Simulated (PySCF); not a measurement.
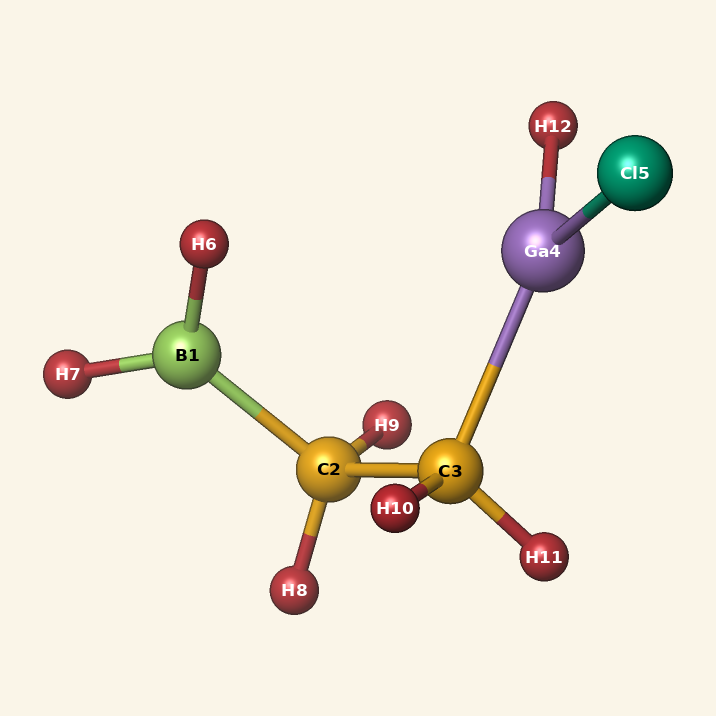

The geometry was computed by an optimisation with GFN2-xTB. No frequency run is at hand to confirm it as a minimum. Method: B3LYP/pcJ-1 (pcSseg-1 on Ga) indirect spin-spin coupling, non-relativistic, gas phase (PySCF 2.14.0). Isotopes: 11B, 13C, 1H.

Give the spin–spin coupling constants of these pairs, with the number of bonds between them: B1/C2, B1/H6, B1/H7, B1/H8, B1/C3, B1/H9, B1/H10, B1/H11.

```json
{"pair": "B1, C2", "bonds apart": "1", "J (Hz)": "49.2"}
{"pair": "B1, H6", "bonds apart": "1", "J (Hz)": "125.1"}
{"pair": "B1, H7", "bonds apart": "1", "J (Hz)": "136.0"}
{"pair": "B1, H8", "bonds apart": "2", "J (Hz)": "−2.8"}
{"pair": "B1, C3", "bonds apart": "2", "J (Hz)": "−0.5"}
{"pair": "B1, H9", "bonds apart": "2", "J (Hz)": "−4.1"}
{"pair": "B1, H10", "bonds apart": "3", "J (Hz)": "3.1"}
{"pair": "B1, H11", "bonds apart": "3", "J (Hz)": "13.7"}
```

The geometry is semi-empirical. Around B, Ga such bond lengths and angles can be off by a tenth of an ångström or more and by several degrees, and values that hang on the shape move with them.

Cost: the PySCF run behind this (12 atoms in its input) took 77 s on one thread of Arm Neoverse N1, with a peak memory of 0.89 GiB. The host was shared with other jobs, which can slow a run.
